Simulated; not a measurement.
# CH₁₀BNSi: what the fields show

The calculation's input:

```
crystal:
  periodic: [false, false, false]
  atoms:
    - {symbol: B, position_ang: [-0.877199, -0.145158, 0.678205]}
    - {symbol: Si, position_ang: [0.328903, -1.766378, 0.632680]}
    - {symbol: H, position_ang: [-1.855616, -0.262941, -0.027746]}
    - {symbol: H, position_ang: [-1.174236, 0.109542, 1.826769]}
    - {symbol: H, position_ang: [0.732202, 1.309931, 0.718394]}
    - {symbol: N, position_ang: [-0.088205, 1.163196, 0.135777]}
    - {symbol: C, position_ang: [0.313330, 1.106149, -1.278986]}
    - {symbol: H, position_ang: [0.661774, -2.306660, -0.727083]}
    - {symbol: H, position_ang: [1.675110, -1.487137, 1.246047]}
    - {symbol: H, position_ang: [-0.240446, -2.913779, 1.397295]}
    - {symbol: H, position_ang: [-0.689788, 1.968746, 0.284833]}
    - {symbol: H, position_ang: [0.991972, 0.265458, -1.414773]}
    - {symbol: H, position_ang: [-0.577547, 0.927978, -1.878601]}
    - {symbol: H, position_ang: [0.799646, 2.031154, -1.592911]}
basis:
  gaussian: {orbitals: def2-TZVPP}
hamiltonian: {xc: pbe0, dispersion: d4}
output: {orbitals: {seedname: orbitals}}
```

Command:

```sh
dft run in.yaml --threads 4 --pin off --events-out ev --progress --plain --max-ram 9574MiB
```

The reactant side of a reaction path; geometry: PBE0-D4/def2-TZVP.

The calculation used RKS PBE0-D4/def2-TZVPP.

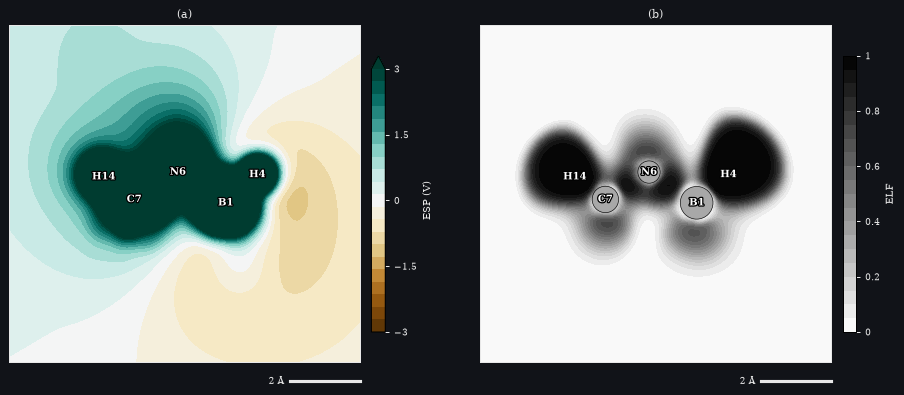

Figure 1. (a) electrostatic potential; (b) ELF on the plane of atoms N6, C7 and H14. Grey discs cover the atomic cores in the ELF map.

Question: What does the map show?

Answer: The section cuts through B, H, N and C sites. C–N (1.47 Å): the ELF peaks at about 0.95 between the atoms (a shared electron pair). B–N (1.62 Å): the ELF peaks at about 0.95 between the atoms, as expected for a polar covalent bond. C–H (1.09 Å): the ELF climbs to about 1 towards the hydrogen, as it does in any bond to H (a covalent bond by its length). B–H (1.21 Å): the ELF climbs to about 1 towards the hydrogen; a covalent bond by its length. In this plane, outside the dense part of the molecule, the potential is most negative (−1.1 V) near H4.

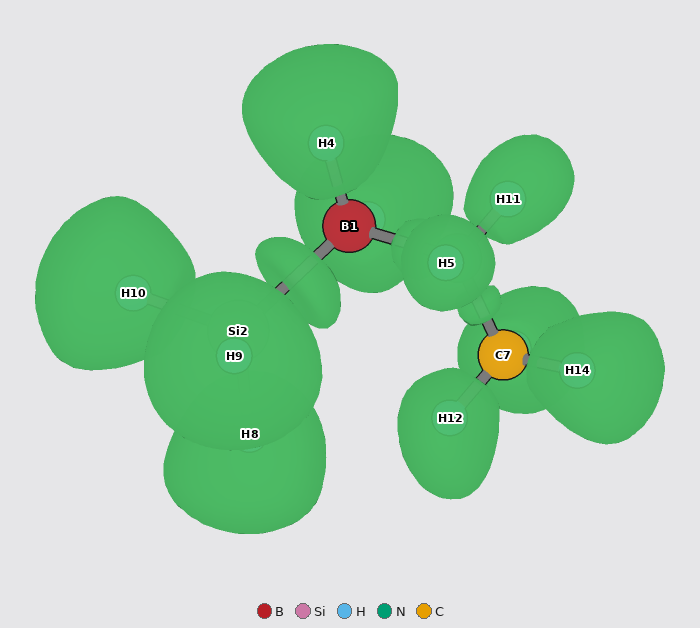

Figure 2. Isosurface of the ELF at 0.85 (green), seen across its widest extent. Core shells and regions of very low density are left out.

Question: What do the ELF domains correspond to?

Answer: The ELF exceeds this value in one region between bonded B–N atoms (shared pairs), one region between bonded B–Si atoms (shared pairs), one region between bonded C–N atoms (shared pairs) and ten regions around hydrogen nuclei.

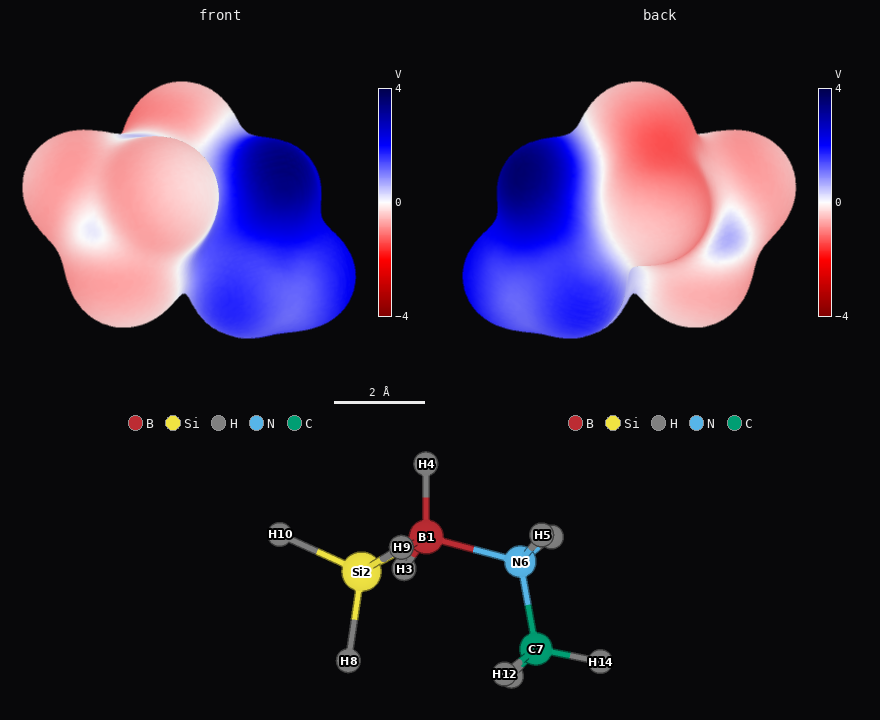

Figure 3. The molecular electrostatic potential painted on the density surface at 0.004 e/bohr³, seen from the front and from behind; the colour scale runs from red (negative) to blue (positive). The bare structure is drawn below in the same view.

Question: Which sites attract a positive test charge, and which a negative one?

Answer: A positive charge is drawn to the negative regions and a negative charge to the positive ones. The most negative region (about −1.3 V) lies over H4, the most positive (about +3.5 V) over H5 and H11.

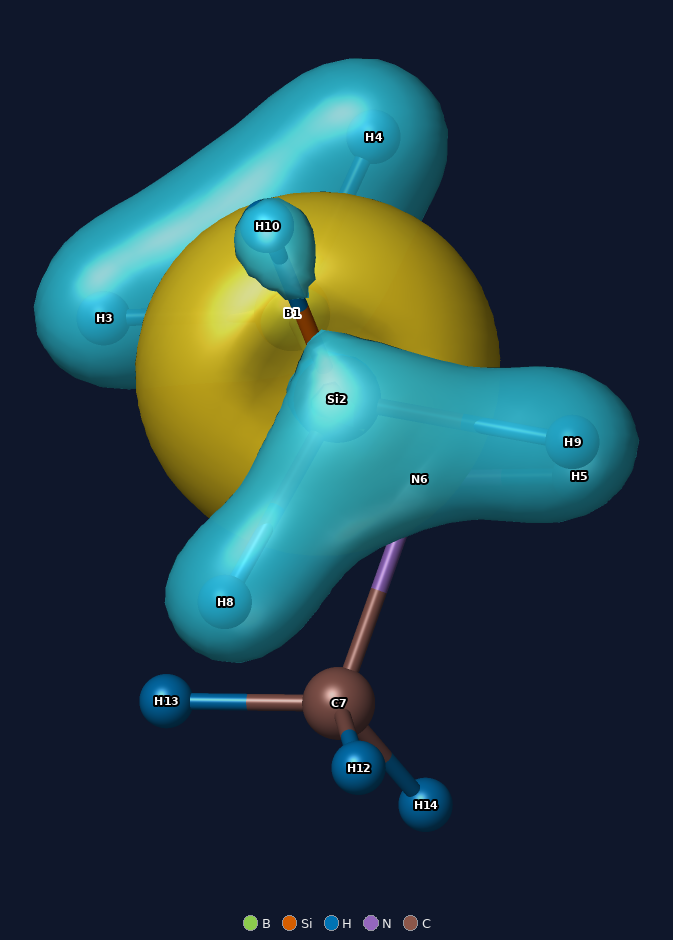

Figure 4. The HOMO at ±0.15 Å⁻³ᐟ² (yellow and cyan are the two phases), seen at an oblique angle.

Question: Describe this orbital and give its energy.

Answer: By Hirshfeld shares it lies mainly on Si2 (about 35 %), B1 (about 35 %), H4 (about 5 %) and H3 (about 5 %). Its energy is −6.86 eV.

The PBE0-D4/def2-TZVPP run behind this (14 atoms in its input) took 2.8 s of wall time on 4 threads of Arm Neoverse V1. The host was shared, so the time is rough. The program was a development build.
